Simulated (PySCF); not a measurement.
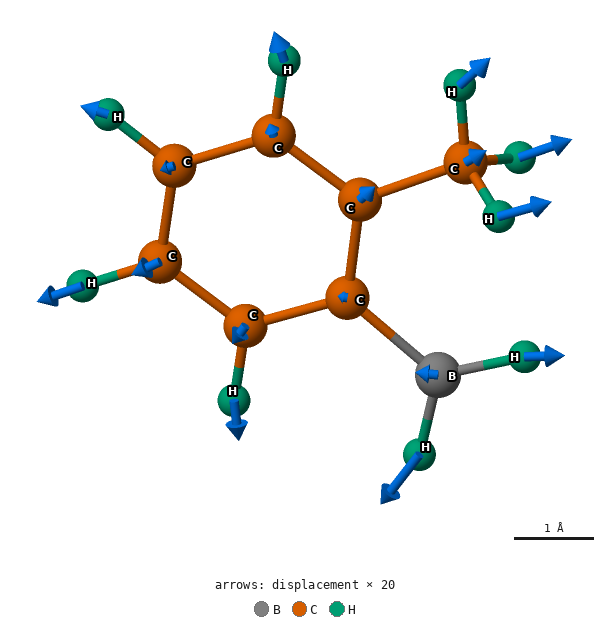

This is a relaxation of C₇H₉B. The starting structure is drawn; blue arrows show the displacements, 20 times their true length. The two geometries are superimposed by the best rigid fit.

Style: ball-and-stick. Shown at a tilt.

The start comes from GFN2-xTB.

The calculation used PySCF 2.14.0, density-fitted response routines, PBE0-D3(BJ)/def2-SVP geometry optimisation, gas phase. 

Question: Which element moves most?

Answer: Hydrogen: up to 0.045 Å, against 0.022 Å for carbon.

Question: What did the optimiser do to the structure, and how much energy did it gain?

Answer: The atom that moves furthest after the best rigid fit is an H atom (0.045 Å). Largest moves by element: H 0.045 Å, C 0.022 Å, B 0.015 Å. Near-neighbour distances that change, for instance: B–H 1.171 → 1.211 Å, C–H 1.088 → 1.100 Å, C–C 1.412 → 1.423 Å, C–C 1.384 → 1.395 Å. The energy falls by 0.079 eV in 5 geometry steps.

The PBE0-D3(BJ)/def2-SVP geometry optimisation behind this (17 atoms in its input) needed 57 s of wall time on one thread (processor not recorded).
